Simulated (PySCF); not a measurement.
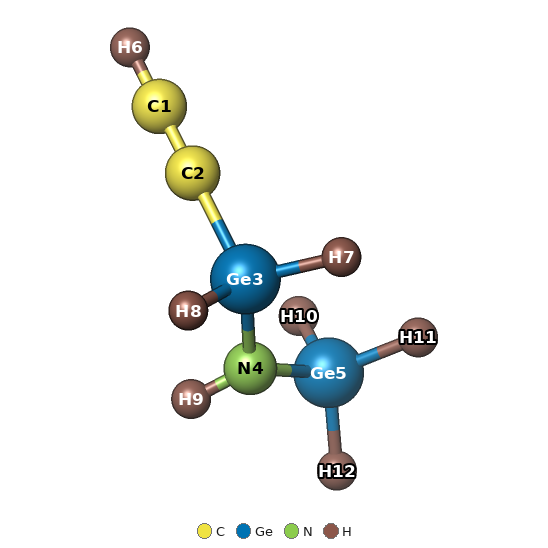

The computed structure is the end point of a PBE0-D3(BJ)/def2-SVP optimisation. No frequency run is at hand to confirm it as a minimum. Method: delta-SCF UKS SCAN, def2-TZVP on the ionised atom, pcseg-1 elsewhere, spin-free X2C (PySCF 2.14.0).

Give the core-electron binding energies (to vacuum) of C1 1s, C2 1s, N4 1s.

```
atom  level  binding energy (eV)
  C1     1s                290.7
  C2     1s                290.5
  N4     1s                404.5
```

Time and hardware: the PySCF run behind this (12 atoms in its input) took 38 s on one thread of Arm Neoverse N1, with a peak memory of 0.45 GiB. The host was shared with other jobs.
